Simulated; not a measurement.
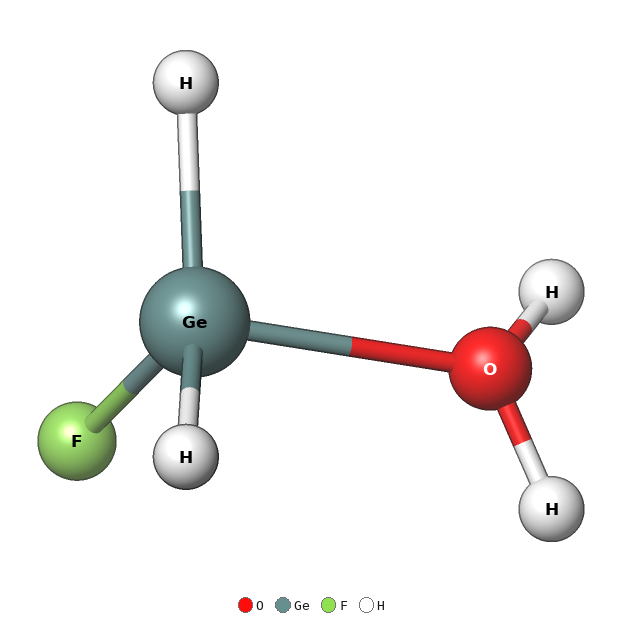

The species has charge +1 and is a spin singlet. The computed structure is the end point of a PBE0-D4/def2-TZVP optimisation. No frequency run is at hand to confirm it as a minimum. Properties computed with RKS PBE0-D4/def2-TZVPP.

Predict the main results.

The species is FGeH₄O⁺.
- HOMO energy (Kohn–Sham orbital): −15.84 eV
- LUMO energy (Kohn–Sham orbital): −6.52 eV
- HOMO–LUMO gap: 9.32 eV
- dispersion correction: −5.8 kJ/mol

Run time: the PBE0-D4/def2-TZVPP run behind this (7 atoms in its input) took 0.75 s of wall time on 2 threads of AMD EPYC 9B45. The host was shared with other jobs. The program was a development build.
